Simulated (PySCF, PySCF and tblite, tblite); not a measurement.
# ethyl trimethylhydrazine (C5H14N2): a path driven as pyramidal inversion, and NMR exchange, part 2 of 2

PySCF and tblite. Atoms count from 0. Earlier steps stand in the parts before.

## 8. Shieldings, end: PBE0/pcSseg-1 in acetone

The job: settings as JSON, then the geometry in Å.

```
{"job": {"kind": "nmr", "xc": "PBE0", "basis": "pcSseg-1", "solvent": "acetone", "pop": false}, "charge": 0, "multiplicity": 1}
C      1.643934    -1.062856     0.848972
C      1.361002    -0.165194    -0.349977
N      0.284134     0.788578    -0.106517
C      0.266153     1.838425    -1.107808
N     -1.021163     0.288305     0.078877
C     -1.348109     0.057346     1.467908
C     -1.464283    -0.775694    -0.795826
H      0.867326    -1.811336     0.982187
H      2.588810    -1.581362     0.700493
H      1.711085    -0.463499     1.752805
H      1.177609    -0.783944    -1.245215
H      2.251098     0.438002    -0.548260
H      0.202395     1.460220    -2.138843
H      1.174676     2.432116    -1.013152
H     -0.594964     2.472947    -0.913416
H     -1.039279    -0.927647     1.843514
H     -0.868198     0.829891     2.062809
H     -2.430212     0.142124     1.582858
H     -1.216110    -0.525686    -1.826337
H     -1.035754    -1.760521    -0.553260
H     -2.548648    -0.847225    -0.713182
```

Output:

```text
coarse grid: 16240 points
cycle   1  E = -307.9188679037  dE =  5.883e-01  |g| = 3.898e-01  |ddm| = 3.816e+00
cycle   2  E = -307.9253891220  dE = -6.521e-03  |g| = 3.647e-01  |ddm| = 6.828e-01
cycle   3  E = -307.9590484973  dE = -3.366e-02  |g| = 3.730e-02  |ddm| = 3.084e-01
cycle   4  E = -307.9593155495  dE = -2.671e-04  |g| = 1.113e-02  |ddm| = 3.739e-02
cycle   5  E = -307.9593355817  dE = -2.003e-05  |g| = 5.808e-03  |ddm| = 1.291e-02
cycle   6  E = -307.9593423531  dE = -6.771e-06  |g| = 9.483e-04  |ddm| = 4.650e-03
final grid: 153232 points
cycle   7  E = -308.0004108885  dE = -7.510e-05  |g| = 1.007e-02  |ddm| = 3.837e-02
cycle   8  E = -308.0004069272  dE =  3.961e-06  |g| = 1.085e-02  |ddm| = 1.897e-02
cycle   9  E = -308.0004369580  dE = -3.003e-05  |g| = 7.927e-04  |ddm| = 1.019e-02
cycle  10  E = -308.0004370710  dE = -1.129e-07  |g| = 3.145e-04  |ddm| = 8.899e-04
cycle  11  E = -308.0004370905  dE = -1.953e-08  |g| = 5.699e-05  |ddm| = 2.646e-04
cycle  12  E = -308.0004370911  dE = -5.931e-10  |g| = 1.908e-05  |ddm| = 6.280e-05
converged SCF energy = -308.0004370911

GIAO shielding tensors (ppm)
atom      isotropic    diamagn.    paramagn.     s11        s22        s33       span
  0 C      168.396     248.445     -80.049    154.259    167.956    182.971     28.712
  1 C      137.492     248.059    -110.567    106.056    134.020    172.399     66.343
  2 N      160.884     322.401    -161.517    123.824    133.652    225.176    101.352
  3 C      138.069     246.673    -108.604     98.117    128.381    187.709     89.591
  4 N      180.805     323.706    -142.901    128.266    142.301    271.848    143.582
  5 C      135.188     246.982    -111.794    103.735    117.555    184.275     80.541
  6 C      155.024     248.075     -93.050    130.581    149.589    184.903     54.322
  7 H       30.457      31.932      -1.475     26.134     30.781     34.455      8.321
  8 H       30.552      28.732       1.820     26.038     27.449     38.168     12.131
  9 H       30.573      31.088      -0.515     26.925     29.151     35.643      8.719
 10 H       28.808      32.627      -3.819     25.875     28.219     32.332      6.456
 11 H       29.247      32.017      -2.770     23.220     29.602     34.920     11.700
 12 H       28.982      30.715      -1.733     25.359     26.791     34.797      9.439
 13 H       29.066      30.476      -1.410     24.673     26.454     36.070     11.396
 14 H       29.222      31.169      -1.948     25.215     27.119     35.332     10.117
 15 H       28.957      31.454      -2.497     24.247     28.526     34.098      9.851
 16 H       28.782      31.476      -2.695     25.876     26.541     33.929      8.053
 17 H       28.931      30.148      -1.217     24.269     26.180     36.345     12.076
 18 H       28.929      31.532      -2.603     24.381     27.578     34.828     10.447
 19 H       29.482      31.678      -2.196     24.536     28.922     34.988     10.452
 20 H       29.446      30.172      -0.726     25.133     26.780     36.425     11.293
```

Run time: 24 s. Hardware: 1 thread of INTEL XEON PLATINUM 8581C at 2.30GHz, shared host; peak memory 1.1 GiB.

In short: HOMO -6.05 eV, LUMO 1.54 eV; dipole 1.38 D.

## 9. The path in numbers

The job: settings as JSON, then the geometry in Å.

```
{"job": {"smiles": "CCN(C)N(C)C", "charge": 0, "mult": 1, "motion": "inversion", "what": "nitrogen", "atoms": [4], "drives": [{"terms": [["t", [6, 2, 5, 4], 0.3333333333333333], ["t", [2, 5, 6, 4], 0.3333333333333333], ["t", [5, 6, 2, 4], 0.3333333333333333]], "neg": true, "n": 8}], "study": "path", "level": {"kind": "nmr", "xc": "PBE0", "basis": "pcSseg-1", "solvent": "acetone"}, "fields": [300, 600, 900], "first": 0, "seed": 105, "kind": "path"}, "charge": 0, "multiplicity": 1}
C      2.031350    -1.047951     0.719534
C      1.559071    -0.116631    -0.387309
N      0.349471     0.581283     0.013017
C     -0.005776     1.650124    -0.903174
N     -0.682096    -0.326643     0.334968
C     -1.510655     0.186552     1.402905
C     -1.467924    -0.836645    -0.772979
H      1.269520    -1.793737     0.924745
H      2.950850    -1.545920     0.422783
H      2.211307    -0.479849     1.627558
H      1.420266    -0.689814    -1.321064
H      2.317749     0.647061    -0.577618
H     -0.108662     1.320287    -1.947883
H      0.772335     2.411167    -0.857264
H     -0.942789     2.100948    -0.580523
H     -2.083685    -0.639079     1.824161
H     -0.860146     0.598911     2.170121
H     -2.216102     0.966202     1.076882
H     -0.802577    -1.171856    -1.566916
H     -2.035204    -1.695808    -0.416288
H     -2.175226    -0.101657    -1.186129
```

Output:

```text
stationary points (kcal/mol above the start)
  n  kind          group   xTB      DFT    lowest mode
  0  minimum      C1       0.00     0.00      66.3
  1  saddle       C1       4.89     6.03    -247.8
  2  minimum      C1       1.95     2.31      95.0

GFN2-xTB energies: T/K, barrier G, reaction G (kcal/mol), k forward, k back (1/s)
 150.00     3.85     2.07   7.71e+06   8.02e+09
 200.00     3.81     2.08   2.85e+08   5.36e+10
 250.00     3.78     2.09   2.56e+09   1.72e+11
 298.15     3.77     2.09   1.07e+10   3.66e+11
 350.00     3.77     2.09   3.24e+10   6.58e+11
 400.00     3.78     2.09   7.21e+10      1e+12
 500.00     3.83     2.08   2.21e+11    1.8e+12

PBE0/pcSseg-1 + D3(BJ), IEF-PCM acetone energies: T/K, barrier G, reaction G (kcal/mol), k forward, k back (1/s)
 150.00     4.98     2.43   1.71e+05   5.88e+08
 200.00     4.95     2.44   1.64e+07   7.55e+09
 250.00     4.92     2.44   2.61e+08   3.58e+10
 298.15     4.90     2.45   1.58e+09   9.83e+10
 350.00     4.90     2.45   6.34e+09   2.15e+11
 400.00     4.91     2.45   1.73e+10   3.76e+11
 500.00     4.96     2.44   7.06e+10   8.21e+11
```

Barriers by level (kcal/mol; entropies in cal/(mol K)). Zero-point and thermal terms come from xTB in every row. ΔG‡ leaves symmetry out; the rate counts one path; effective ΔG‡, where given, is the barrier that would give that rate by Eyring's equation alone:

```csv
level,ΔE‡,with zero-point,ΔH‡,ΔS‡,ΔG‡ (298 K),ΔE of reaction,k at 298 K (1/s),effective ΔG‡
GFN2-xTB,4.89,3.93,3.89,0.4,3.77,1.95,1.1e+10,3.77
"PBE0/pcSseg-1 + D3(BJ), IEF-PCM acetone",6.03,5.07,5.02,0.4,4.90,2.31,1.6e+09,4.90
```

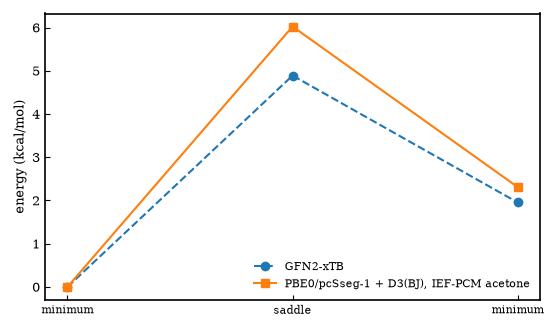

The xTB stationary points, at both levels.

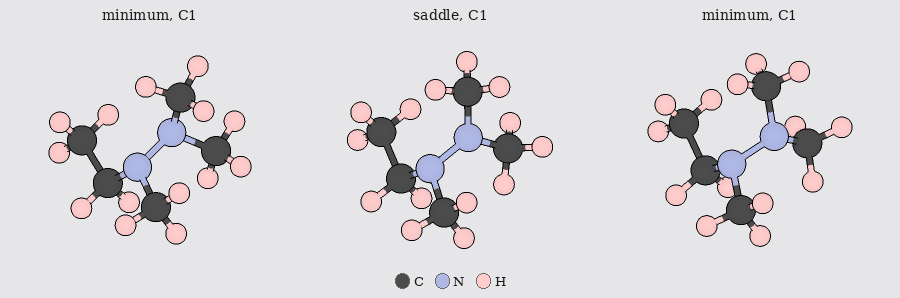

The stationary points in order.

Sites that the driver pairs across this motion, and where their lines would merge (no couplings; faster rotations or exchange between molecules can average them sooner):

```csv
nucleus,sites: shielding (ppm),proton frequency (MHz),spread (Hz),coalescence (K),lines at 298 K
13C,C3: 153.0; C3 (end): 138.1,900,3384,not given,–
15N,N4: 192.0; N4 (end): 180.8,900,1020,not given,–
13C,C5: 139.4; C5 (end): 135.2,900,955,not given,–
13C,C0: 171.8; C0 (end): 168.4,900,772,not given,–
13C,C1: 136.0; C1 (end): 137.5,900,339,not given,–
1H,H10: 29.12; H10 (end): 28.81,900,284,not given,–
1H,"H12, H13, H14: 29.38; H12, H13, H14 (end): 29.09",900,260,not given,–
15N,N2: 163.5; N2 (end): 160.9,900,237,not given,–
```

A dash: the driver gave no coalescence for this row (it judged the minor form too scarce).

Rows that set an atom against itself at the end compare its shielding in the two forms.

## 10. Results

What follows sums up all 2 parts.

| quantity | value |
| --- | --- |
| barrier (PBE0/pcSseg-1 + D3(BJ), IEF-PCM acetone) | ΔE‡ 6.0, ΔG‡(298 K) 4.9 kcal/mol |
| barrier (GFN2-xTB) | ΔE‡ 4.9 kcal/mol |
| rate at 298 K | 1.6e+09 s⁻¹ |
| end of the path | 2.3 kcal/mol from the start |

What this shows: The barrier is 6.0 kcal/mol at the DFT level (xTB: 4.9); with thermal terms and the count of paths the DFT value gives a rate of 1.6e+09 s⁻¹ at 298 K. An error of 1.4 kcal/mol changes that rate tenfold.

Hardware for the timed runs behind this: one thread of Intel Xeon Platinum 8581C. The machines were shared with other jobs.
